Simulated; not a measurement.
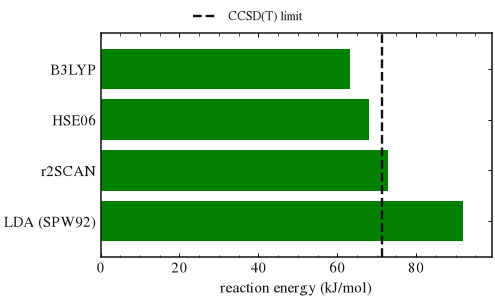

Electronic reaction energy of C₂H₆AlB (C[B]1[CH2][AlH]1) → C₂H₆AlB ([AlH2][B]1CC1) (SMILES in brackets) at several levels (functionals in def2-TZVPP unless a basis is named), isolated molecules at PBE0-D4 triple-zeta geometries, minima by their frequencies, no zero-point or thermal terms. The line is frozen-core CCSD(T) at the basis limit (MP2 extrapolated from triple and quadruple zeta, plus CCSD(T) less MP2 in a smaller set).

> What range do the values span, the line included?

From 63.3 kJ/mol (B3LYP) to 91.8 kJ/mol (LDA (SPW92)).

> Give the values.

| level | kJ/mol | less CCSD(T) limit |
| --- | --- | --- |
| B3LYP | 63.3 | −8.0 |
| HSE06 | 67.9 | −3.4 |
| r2SCAN | 72.8 | 1.4 |
| LDA (SPW92) | 91.8 | 20.5 |
| CCSD(T) limit | 71.3 | 0.0 |
